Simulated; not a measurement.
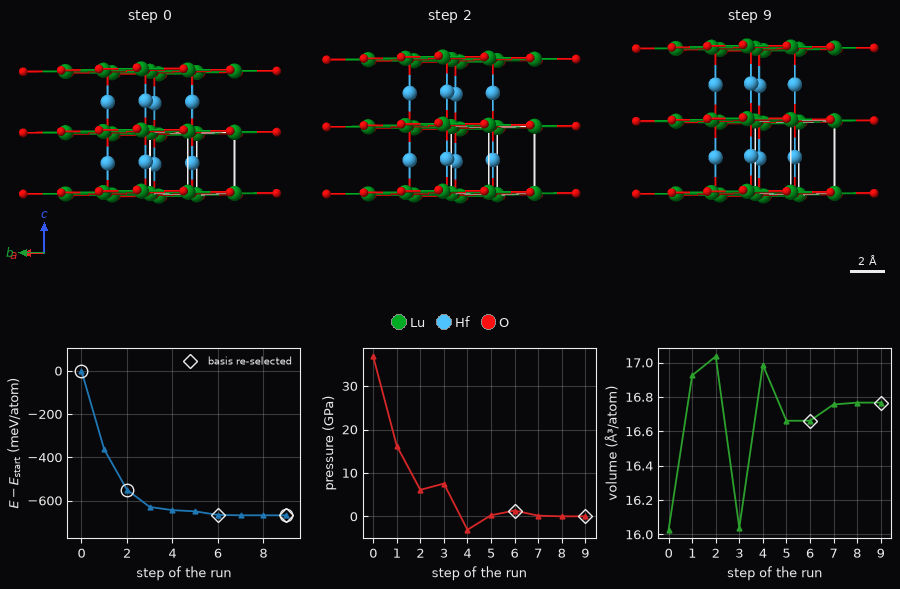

Frames of a relaxation of crystalline LuHfO (a generated structure, set up in P4/mmm) (coarse preliminary run), marked on the history of the run. A ball-and-stick model of the cell of the calculation, repeated 2 × 2 × 2 with one cell outlined, seen from a free direction.

These are results of an electronic-structure code, DFT PBE, scalar-relativistic, plane waves, PAW, not measurements. Settings: plane-wave cutoff 420 eV; k-point mesh 6 × 6 × 6; occupations gaussian; smearing width 0.1 eV; no spin polarisation; cell and atoms relaxed; force threshold 0.04 eV/Å; at most 70 steps.

### Describe the path.

The energy falls by 668 meV per atom in 7 accepted moves (9 points after the start). All forces vanish by symmetry, so only the cell relaxes. The pressure goes from 36.82 to 0.02 GPa. At 2 points the geometry stayed and the basis and grid were re-selected for the new cell (energy shift of 16.8 meV per atom at most each time). The atoms keep their places relative to the cell (all moves are under 0.005 Å). Cell: a = b 3.614 → 3.391 Å (−6.2 %), c 3.681 → 4.374 Å (+18.8 %). Volume +4.6 %. Among the contacts that change: Hf–O 1.841 → 2.187 Å, Lu–Lu 3.614 → 3.391 Å, Hf–Hf 3.614 → 3.391 Å, Lu–O 2.556 → 2.398 Å. The space group stays P4/mmm (No. 123). Energy changes below include the shifts from bases selected anew. From step 0 to 2: volume +6.3 %, energy −550 meV per atom. From step 2 to 9: volume −1.6 %, energy −119 meV per atom.

Run time: the PBE cell relaxation behind this (3 atoms in its input) needed 60 s on one thread of Intel Xeon at 2.7 GHz, with a peak memory of 0.43 GiB. Command: `dft run input.yaml --threads 1 --pin off --max-ram 2560MiB --backend cpu --events-out ev --progress --plain --runs-dir out`. The host was shared, so the time is rough. The program was a development build.
